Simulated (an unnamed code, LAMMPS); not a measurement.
**Ni53Al47 (at. %) with crystalline order left by the classical run (60 atoms): cost and accuracy of settings**

One fixed geometry of Ni53Al47 (at. %) with crystalline order left by the classical run (60 atoms) is solved on a ladder of settings. A setting counts as converged where the r.m.s. difference of forces stays under 1 % of the r.m.s. force.

Main program and level: unnamed code; Kohn-Sham DFT, PBE, PAW (set soft_2), plane waves.

## (1) The starting structure

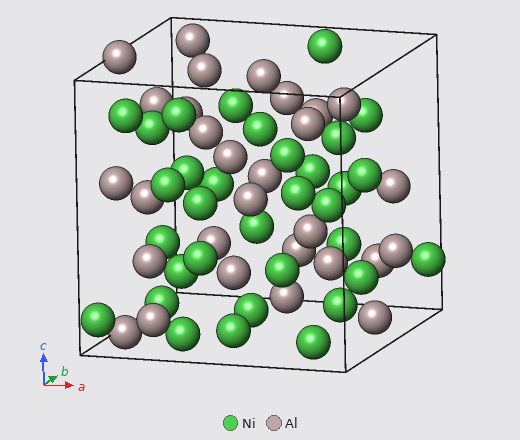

The cell as given, slightly off an axis (nickel green, aluminium light grey). Some periodic images of atoms are drawn too.

The cell holds 60 atoms: 32 Ni and 28 Al. Cell: a = 9.169 Å, b = 9.169 Å, c = 9.169 Å, α = 90.0°, β = 90.0°, γ = 90.0°. 60 atoms (32 Ni, 28 Al) placed at random at 4.73 g/cm³, melted at 2400 K for 10 ps at fixed volume with the EAM Ni-Al-H potential (Angelo, Moody and Baskes, Modell. Simul. Mater. Sci. Eng. 3, 289 (1995)). Quenched from 2400 K to 300 K at 5 K/ps and zero pressure, held 5 ps, then minimised at fixed cell.

Before any run, some limits are plain. The quench rate of 5 K/ps is many orders above laboratory rates, so the cell is likely richer in defects and strain than a real sample. The starting topology of bonds comes from the classical model, and needn't be the one that DFT or experiment would give.

## (2) Making the structure

A classical potential supplies the starting structure, since it reaches far longer times than DFT.

This step: classical MD, EAM Ni-Al-H potential (Angelo, Moody and Baskes, Modell. Simul. Mater. Sci. Eng. 3, 289 (1995)) (LAMMPS 22 Jul 2025 - Update 4).

Input file in.lmp:

```
# melt-quench of Ni32Al28
units metal
atom_style atomic
boundary p p p
region box block 0 9.7400 0 9.7400 0 9.7400
create_box 2 box
mass 1 58.6934   # Ni
mass 2 26.9815   # Al
create_atoms 1 random 32 82520 NULL overlap 1.79 maxtry 2000
create_atoms 2 random 28 82527 NULL overlap 1.79 maxtry 2000
pair_style eam/alloy
pair_coeff * * NiAlH_jea.eam.alloy Ni Al
neigh_modify delay 0 every 1 check yes
thermo_style custom step time temp pe press density
thermo_modify norm yes
timestep 0.002
thermo 100
min_style cg
minimize 1e-4 1e-4 200 2000
reset_timestep 0
velocity all create 2400 82521 mom yes dist gaussian
fix lim all nve/limit 0.05
fix lan all langevin 2400 2400 0.2 82522 zero yes
thermo 500
run 1000 post no
unfix lim
unfix lan
thermo 833
fix md all nvt temp 2400 2400 0.2
run 5000 post no
unfix md
thermo 21000
fix md all npt temp 2400 300 0.2 iso 0 0 2
run 210000 post no
unfix md
thermo 1250
fix md all npt temp 300 300 0.2 iso 0 0 2
run 2500 post no
unfix md
thermo 100
min_style cg
minimize 0 1e-3 2000 20000
write_dump all custom glass.dump id type xs ys zs modify sort id
```

On the command line:

```console
lmp -in in.lmp -log none -nocite
```

Numbers of over 12 decimals in the logs are rounded to 6 here.

Output:

```text
LAMMPS (22 Jul 2025 - Update 4)
Created orthogonal box = (0 0 0) to (9.74 9.74 9.74)
Created 32 atoms
Created 28 atoms
   Step          Time           Temp          PotEng         Press         Density
         0   0              0             -2.7100433      287184.79      4.733949
        58   0.116          0             -4.1244948     -96121.883      4.733949
Minimization stats:
  Stopping criterion = energy tolerance
  Energy initial, next-to-last, final =
     -2.71004333798624  -4.12408975154064  -4.12449479264838
  Force two-norm initial, final = 53.726745 0.48188329
  Iterations, force evaluations = 58 78
   Step          Time           Temp          PotEng         Press         Density
         0   0              2400          -4.1244948     -74964.102      4.733949
       500   1              2412.7446     -3.8113042     -29784.331      4.733949
      1000   2              2347.9861     -3.8550763     -24205.389      4.733949
   Step          Time           Temp          PotEng         Press         Density
      1000   2              2347.9861     -3.8550763     -24205.389      4.733949
      1666   3.332          2243.9403     -3.7820557     -26120.944      4.733949
      2499   4.998          2547.8263     -3.7666164     -3283.0971      4.733949
      3332   6.664          2042.782      -3.8062626     -15272.296      4.733949
      4165   8.33           2185.228      -3.8504428     -24154.856      4.733949
      4998   9.996          2389.7158     -3.8031675      701.70508      4.733949
      5831   11.662         2188.5157     -3.8231519     -27582.495      4.733949
[... 1 line left out ...]
   Step          Time           Temp          PotEng         Press         Density
[... 12 lines left out ...]
   Step          Time           Temp          PotEng         Press         Density
[... 2 lines left out ...]
    217500   435            303.14976     -4.2798288     -10449.118      5.7088529
    218500   437            305.62913     -4.2758794     -15927.747      5.6737579
   Step          Time           Temp          PotEng         Press         Density
    218500   437            305.62913     -4.2758794     -15927.747      5.6737579
    218565   437.13         305.62913     -4.3161586     -34109.629      5.6737579
Minimization stats:
  Stopping criterion = force tolerance
  Energy initial, next-to-last, final =
     -4.27587937373532  -4.31615864744855  -4.31615864929602
  Force two-norm initial, final = 5.7915784 0.00097011591
  Iterations, force evaluations = 65 129
```

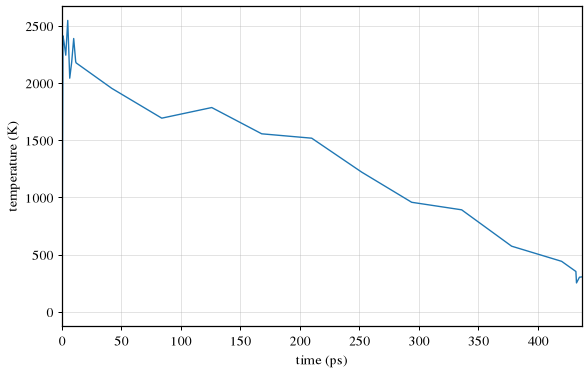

Temperature, plotted against time.

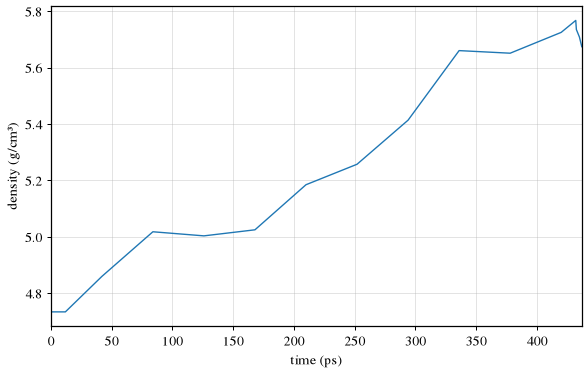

Density, plotted against time.

## (3) Plane-wave single point

This run is the reference for what follows, at a cutoff of 420 eV.

Input file input.yaml:

```yaml
crystal:
  lattice:
    - [9.16945, 0.0, 0.0]
    - [0.0, 9.16945, 0.0]
    - [0.0, 0.0, 9.16945]
  atoms:
    - { symbol: Ni, position: [0.61705, 0.89376, 0.95773], spin: 0.6 }
    - { symbol: Ni, position: [0.15801, 0.70118, 0.5137], spin: 0.6 }
    - { symbol: Ni, position: [0.36253, 0.77428, 0.00992], spin: 0.6 }
    - { symbol: Ni, position: [0.14516, 0.39197, 0.74726], spin: 0.6 }
    - { symbol: Ni, position: [0.63602, 0.69032, 0.55006], spin: 0.6 }
    - { symbol: Ni, position: [0.73432, 0.72883, 0.28305], spin: 0.6 }
    - { symbol: Ni, position: [0.83968, 0.29657, 0.53034], spin: 0.6 }
    - { symbol: Ni, position: [0.3134, 0.79178, 0.74647], spin: 0.6 }
    - { symbol: Ni, position: [0.42868, 0.08806, 0.3598], spin: 0.6 }
    - { symbol: Ni, position: [0.02886, 0.11154, 0.10538], spin: 0.6 }
    - { symbol: Ni, position: [0.63898, 0.42976, 0.66876], spin: 0.6 }
    - { symbol: Ni, position: [0.65876, 0.95209, 0.43091], spin: 0.6 }
    - { symbol: Ni, position: [0.29367, 0.25901, 0.03678], spin: 0.6 }
    - { symbol: Ni, position: [0.17198, 0.96313, 0.41306], spin: 0.6 }
    - { symbol: Ni, position: [0.38349, 0.0215, 0.89295], spin: 0.6 }
    - { symbol: Ni, position: [0.64114, 0.14966, 0.82815], spin: 0.6 }
    - { symbol: Ni, position: [0.00297, 0.85851, 0.21489], spin: 0.6 }
    - { symbol: Ni, position: [0.79474, 0.23321, 0.04366], spin: 0.6 }
    - { symbol: Ni, position: [0.8951, 0.26225, 0.78676], spin: 0.6 }
    - { symbol: Ni, position: [0.32431, 0.0538, 0.62749], spin: 0.6 }
    - { symbol: Ni, position: [0.21551, 0.46869, 0.2117], spin: 0.6 }
    - { symbol: Ni, position: [0.80267, 0.49299, 0.12028], spin: 0.6 }
    - { symbol: Ni, position: [0.80629, 0.78086, 0.74455], spin: 0.6 }
    - { symbol: Ni, position: [0.07933, 0.63101, 0.05162], spin: 0.6 }
    - { symbol: Ni, position: [0.14025, 0.13647, 0.84855], spin: 0.6 }
    - { symbol: Ni, position: [0.69073, 0.21214, 0.30411], spin: 0.6 }
    - { symbol: Ni, position: [0.9447, 0.33088, 0.26642], spin: 0.6 }
    - { symbol: Ni, position: [0.88048, 0.56074, 0.58148], spin: 0.6 }
    - { symbol: Ni, position: [0.53431, 0.12477, 0.09421], spin: 0.6 }
    - { symbol: Ni, position: [0.45592, 0.5963, 0.36104], spin: 0.6 }
    - { symbol: Ni, position: [0.81896, 0.04315, 0.63062], spin: 0.6 }
    - { symbol: Ni, position: [0.3497, 0.31216, 0.50336], spin: 0.6 }
    - { symbol: Al, position: [0.03747, 0.36299, 0.00386] }
    - { symbol: Al, position: [0.40269, 0.83354, 0.48669] }
    - { symbol: Al, position: [0.58629, 0.18692, 0.56051] }
    - { symbol: Al, position: [0.37816, 0.55184, 0.61845] }
    - { symbol: Al, position: [0.5563, 0.66007, 0.81934] }
    - { symbol: Al, position: [0.70359, 0.47384, 0.38597] }
    - { symbol: Al, position: [0.39163, 0.27133, 0.77294] }
    - { symbol: Al, position: [0.45824, 0.34578, 0.24973] }
    - { symbol: Al, position: [0.24225, 0.7322, 0.25576] }
    - { symbol: Al, position: [0.27667, 0.00672, 0.14422] }
    - { symbol: Al, position: [0.92242, 0.081, 0.37327] }
    - { symbol: Al, position: [0.10525, 0.43774, 0.48149] }
    - { symbol: Al, position: [0.8937, 0.81454, 0.48447] }
    - { symbol: Al, position: [0.18956, 0.21747, 0.30431] }
    - { symbol: Al, position: [0.76564, 0.99, 0.16543] }
    - { symbol: Al, position: [0.29939, 0.51914, 0.93648] }
    - { symbol: Al, position: [0.08206, 0.18199, 0.58919] }
    - { symbol: Al, position: [0.57759, 0.36996, 0.96636] }
    - { symbol: Al, position: [0.87223, 0.01435, 0.89222] }
    - { symbol: Al, position: [0.82588, 0.5109, 0.84697] }
    - { symbol: Al, position: [0.55758, 0.61298, 0.10958] }
    - { symbol: Al, position: [0.07741, 0.91938, 0.6744] }
    - { symbol: Al, position: [0.12374, 0.88121, 0.95109] }
    - { symbol: Al, position: [0.56695, 0.92477, 0.69689] }
    - { symbol: Al, position: [0.51246, 0.87023, 0.21718] }
    - { symbol: Al, position: [0.06931, 0.64858, 0.76994] }
    - { symbol: Al, position: [0.83904, 0.74603, 0.01946] }
    - { symbol: Al, position: [0.97614, 0.60148, 0.30334] }
magnetization:
  spin_polarized: true
kpoints:
  mp_grid: { grid: [2, 2, 2] }
hamiltonian:
  xc: pbe
scf:
  occupations: { method: methfessel_paxton, width: 0.15 }
  lower_state_search: "off"
output:
  forces: true
  stress: true
  populations: true
  dos:
    method: { smearing: { sigma: 0.08 } }
    de: 0.1
    projected: { site_lists: { Al: [Al], Ni: [Ni] } }
  eigenvalues: true
  write_density: true
  write_potential: true
  volumetric_format: npy
  elf: true
```

On the command line:

```console
dft run input.yaml --threads 8 --pin off --max-ram 15872MiB --backend cpu --events-out ev --progress --plain --runs-dir out
```

Output:

```text
Engine: dft, aarch64-unknown-linux-gnu
Pseudopotentials: kind: paw
Pseudopotential: Ni, paw, valence charge 18, recommended cutoff 420 eV (normal), Ni.paw
Pseudopotential: Al, paw, valence charge 3, recommended cutoff 420 eV (normal), Al.paw
[... 5 lines on functional and potentials left out ...]
Crystal: 60 atoms, lattice volume = 770.956 Å³
Basis set: ecut = 420 eV, 15155 PW (Γ), exchange–correlation on 128×128×128 points (8 copies of the dense FFT grid, shifted against one another)
Bands: 408, of which v1, the nominal top of the filled ones, is band 330 counted from 1 (329 counted from 0)
Symmetry: 1 space group operations
Space group: P1 (ITA 1), of the structure as read, at distance tolerance 9.2e-5 Å
Magnetic group: BNS 1.1 (UNI 1), of the structure as read, at distance tolerance 9.2e-5 Å
k-points: 8
[... 5 lines on functional and potentials left out ...]
Initial density: superposition of atomic densities (chi_scale 0.1, normalization cell)
Starting moments: Σ|m| = 19.2 μB on 32 of 60 sites
Initial wavefunctions: pseudopotential atomic-orbital guess
Functional: x = pbe(κ = 0.804, μ = 0.219515), c = pbe(β = 0.066725)
SCF iter   1: F=—  HF=-201962.804896 eV  |F-HF|=—  |Δ(HF+E_count)|=         —  Δρ=1.03e-1 (↑2.92e-2 ↓1.03e-1)  dr2=1.38e2  dr2_m=1.12e1  M=4.215 μB ∫|m|=5.141 μB  β_m=0.30  ethr=3.10e-3  ⟨swp⟩=5.5  Hψ=24468  notcnv=0  defer=280
preconditioner: auto → Kerker (q_TF=auto, 2.659 Å⁻¹)  [metal: Δε(μ)=0.013 eV  Ē_g=6.982 eV  σ=0.150 eV  W_gap=0.07  n_scr=250 (ndim 8)  ℏωp=26.9 eV  f_vac=0.000  D(μ)=25.83/eV (n_scr^D=178)]
spin=Collinear: Kerker preconditioning applied to the charge; magnetization (m = ρ↑ − ρ↓) channel mixes plain (no charge-response kernel on spin).
SCF iter   2: F=—  HF=-201952.844826 eV  |F-HF|=—  |Δ(HF+E_count)|=    9.96e0  S|Δr|=    0.00e0  Δρ=4.12e-2 (↑4.12e-2 ↓2.08e-2)  dr2=1.56e1  dr2_m=4.13e0  M=5.237 μB ∫|m|=6.575 μB  β_m=0.30  ethr=3.10e-3  ⟨swp⟩=3.8  Hψ=12784  notcnv=0  defer=1012
SCF iter   3: F=—  HF=-201950.159169 eV  |F-HF|=—  |Δ(HF+E_count)|=    2.69e0  S|Δr|=    0.00e0  Δρ=3.48e-2 (↑1.65e-2 ↓3.48e-2)  dr2=2.03e1  dr2_m=3.31e0  M=3.896 μB ∫|m|=5.065 μB  β_m=0.30  ethr=2.37e-3  ⟨swp⟩=2.7  Hψ=9735  notcnv=0  defer=994
SCF iter   4: F=—  HF=-201947.034496 eV  |F-HF|=—  |Δ(HF+E_count)|=    3.12e0  S|Δr|=    0.00e0  Δρ=3.72e-2 (↑3.20e-2 ↓3.72e-2)  dr2=2.78e1  dr2_m=1.79e0  M=4.083 μB ∫|m|=5.321 μB  β_m=0.30  ethr=2.37e-3  ⟨swp⟩=3.3  Hψ=9364  notcnv=0  defer=994
SCF iter   5: F=—  HF=-201946.044139 eV  |F-HF|=—  |Δ(HF+E_count)|=   9.90e-1  S|Δr|=    0.00e0  Δρ=2.48e-2 (↑2.48e-2 ↓1.25e-2)  dr2=6.18e0  dr2_m=1.05e0  M=3.614 μB ∫|m|=4.744 μB  β_m=0.30  ethr=2.37e-3  ⟨swp⟩=2.1  Hψ=7675  notcnv=0  defer=990
SCF iter   6: F=—  HF=-201945.996592 eV  |F-HF|=—  |Δ(HF+E_count)|=   4.75e-2  S|Δr|=    0.00e0  Δρ=1.97e-2 (↑1.97e-2 ↓3.91e-3)  dr2=2.29e0  dr2_m=7.44e-1  M=3.152 μB ∫|m|=4.203 μB  β_m=0.30  ethr=9.36e-4  ⟨swp⟩=2.0  Hψ=5684  notcnv=0  defer=990
SCF iter   7: F=—  HF=-201946.049589 eV  |F-HF|=—  |Δ(HF+E_count)|=   5.30e-2  S|Δr|=    0.00e0  Δρ=1.42e-2 (↑1.42e-2 ↓4.50e-3)  dr2=7.99e-1  dr2_m=5.55e-1  M=2.723 μB ∫|m|=3.686 μB  β_m=0.30  ethr=3.47e-4  ⟨swp⟩=1.0  Hψ=5538  notcnv=0  defer=990
SCF iter   8: F=—  HF=-201946.075151 eV  |F-HF|=—  |Δ(HF+E_count)|=   2.56e-2  S|Δr|=    0.00e0  Δρ=1.11e-2 (↑1.11e-2 ↓4.83e-3)  dr2=3.96e-1  dr2_m=4.08e-1  M=2.377 μB ∫|m|=3.258 μB  β_m=0.30  ethr=1.21e-4  ⟨swp⟩=1.0  Hψ=5538  notcnv=0  defer=990
SCF iter   9: F=—  HF=-201945.979366 eV  |F-HF|=—  |Δ(HF+E_count)|=   9.58e-2  S|Δr|=    0.00e0  Δρ=8.21e-3 (↑5.22e-3 ↓8.21e-3)  dr2=6.46e-2  dr2_m=3.07e-1  M=2.064 μB ∫|m|=2.856 μB  β_m=0.30  ethr=6.00e-5  ⟨swp⟩=2.5  Hψ=9911  notcnv=0  defer=990
[...]
SCF iter  42: F=-201946.118076 eV  HF=-201946.118076 eV  |F-HF|=2.48e-8  |Δ(HF+E_count)|=  9.90e-10  S|Δr|=    0.00e0  Δρ=1.17e-6 (↑8.43e-7 ↓1.17e-6)  dr2=2.60e-8  dr2_m=1.11e-9  M=0.000 μB ∫|m|=0.000 μB  β_m=0.19  ethr=2.20e-12  ⟨swp⟩=5.0  Hψ=31582  notcnv=0
SCF iter  43: F=-201946.118076 eV  HF=-201946.118076 eV  |F-HF|=1.48e-9  |Δ(HF+E_count)|=  2.33e-10  S|Δr|=    0.00e0  Δρ=3.89e-7 (↑3.89e-7 ↓2.93e-7)  dr2=1.43e-9  dr2_m=5.25e-10  M=0.000 μB ∫|m|=0.000 μB  ethr=2.20e-12  ⟨swp⟩=5.0  Hψ=31859  notcnv=0
WARN: the starting moments were not kept: the SCF closed with an absolute magnetisation of 1.0e-4 μB, where they sum to 19.2 μB in size (32 sites). That is at most 0.1 of that sum. Measured as dr2_m measures the in/out step, that magnetisation stands 1.4e-9 eV from none, [...]
SCF 1 converged in 43 iterations: F = -201946.118076 eV  dr2 = 1.43e-9
[...]
this state was not tested for a lower state beside it, because cold or Methfessel-Paxton smearing, or corrected tetrahedra, fill the levels in a way that the test cannot read (fill_not_monotonic; see scf.lower_state_search)
SCF converged after 43 iterations
Magnetization: 0.0000 μB (330.0000 up, 330.0000 down)
Absolute magnetization: 0.0001 μB (∫|ρ↑−ρ↓|, with the PAW one-centre terms)
Spin contamination: 0.0000 ħ² per cell (⟨S²⟩ above its minimum at these occupations)
Per-site moments (μB) at R_I (Å): [(-1.8770879180137097e-6, 1.011458), (-1.0526698534769707e-6, 1.023499), (1.6944674161048203e-6, 1.014329), (3.772228191936897e-8, 1.015743), (5.950999549978989e-6, 1.035961), [...]
Free energy (F): -201946.118076 eV
Harris-Foulkes:  -201946.118076 eV  (|F-HF|=1.48e-9)
Internal energy: -201946.116699 eV  (E = F + TS)
E sigma→0 (E₀):  -201946.117732 eV
Entropy (-TS):   -0.001377 eV (-0.023 meV/atom)
Fermi energy:    12.807400 eV
Step filling:    the computed levels leave a gap of 0.0115 eV = 0.1 smearing widths at the electron count; against every level under it full and every level over it empty, smearing changes F+E_penalty+E_count by -1.074 meV and its σ→0 estimate by -0.729 meV
--- Per-component energies (eV) ---
  E_band       = -11412.831438
  E_kinetic    = 9758.688398
  E_local      = -155655.384401  (includes V_loc(G=0)·N_el)
  E_nonlocal   = 20686.081032
  E_hartree    = 67601.623024
  E_xc         = -3840.839297
  E_vxc        = -4329.033886  (∫ρ·V_xc dr)
  E_paw        = -65325.084956  (= ΣΔE_a)
  E_vpaw       = -17076.431681  (= ΣTr[D̂ρ^β])
  E_aug_tail   = 0.016114  (compensation charges beyond the density's cutoff)
  E_ewald      = -75171.216614
  E_smearing   = -0.001377  (= −TS)
  E_closure    = 0.000000  (closes the sum)
  Σ components = -201946.118076   (vs F -201946.118076, Δ=0.00e0)
--- Forces (eV/Å), atoms counted from 1 ---
  atom   1  Ni     0.47641943    -0.38462605     0.10720367
  atom   2  Ni    -0.25410204    -0.05165401     0.00208681
  atom   3  Ni     0.23424611    -0.28181407     0.43012931
  atom   4  Ni     0.26042125     0.22667365    -0.15952841
  atom   5  Ni    -0.46605497     0.10499682     0.13367650
  atom   6  Ni    -0.00484473    -0.25108191    -0.37547299
  atom   7  Ni     0.29826158    -0.16528140    -0.34558625
  atom   8  Ni    -0.14666844    -0.25136063    -0.21794298
  atom   9  Ni    -0.17174556    -0.07284174    -0.16107052
  atom  10  Ni     0.29149259    -0.35847856    -0.00472062
  atom  11  Ni    -0.47925104     0.18915964     0.50845526
  atom  12  Ni     0.13104678    -0.20369665    -0.19034822
  atom  13  Ni     0.30477098     0.33499622    -0.06215710
  atom  14  Ni    -0.30505860     0.32899061    -0.22358805
[...]
atom  59  Al    -0.04431273    -0.44641352     0.37098884
  atom  60  Al    -0.28997610     0.20996828    -0.67640205
  max |Σ_I F_I| component: 4.04e-6 eV/Å
--- Stress (GPa, compression-positive) ---
       -7.396354      -1.553225       3.633420
       -1.553225      -1.201010       1.187200
        3.633420       1.187200      -3.102708
  P = ⅓ Tr σ = -3.9000 GPa (-39.000 kbar)
--- Band table (eV; the first three rows and the last of 16) ---
  k-point 0 ↑: bands = ["-90.3955", "-90.3463", "-90.3448", "-90.3188", [... 392 levels ...], "19.2109", "19.2673", "19.3564", "19.4053", "19.4702", "19.5407", "19.5455", "19.6386", "19.7226", "19.8049", "19.8444", "19.9678"]
[...]
--- Löwdin populations: 60 sites ---
  site symbol       q [e]    m [muB]
     0     Ni     17.5382    -0.0000
     1     Ni     17.5094    -0.0000
     2     Ni     17.5490     0.0000
[...]
59     Al      3.3399     0.0000
  spilling = 0.008567 (of n_electrons = 660.000000)
```

It took 5.7 min on 8 threads of Arm Neoverse V1, shared host; peak memory 11 GiB.

The column dr2 measures how far the density is from self-consistency, as an energy; F and HF (Harris–Foulkes) agree once it is small.

The program notes that starting moments were not kept and the stability of the SCF solution was not settled.

Read from the output:

| Item | Value |
| --- | --- |
| free energy | -201946.1181 eV |
| free energy per atom | -3365.7686 eV/atom |
| SCF cycles | 43 |
| pressure | -3.9 GPa |
| r.m.s. force component | 0.2827 eV/Å |
| longest force | 0.8799 eV/Å |
| Fermi energy | 12.81 eV |
| levels partly filled by over 2 per cent | 62 |
| spilling of the projection | 0.008567 |

The r.m.s. force component of 0.28 eV/Å and the pressure of -3.9 GPa set the scale for the differences below.

(Continued in part 2 of 3.)

[Logs are printed without paths, hosts, clocks, repeated set-up lines and the standing remarks that a program may print on its own settings, such as how far it seeks lower states.]

[Hosts, paths, dates, database ids (printed as entryN), source tags and the programs' standing remarks are cut or masked in the printed files.]
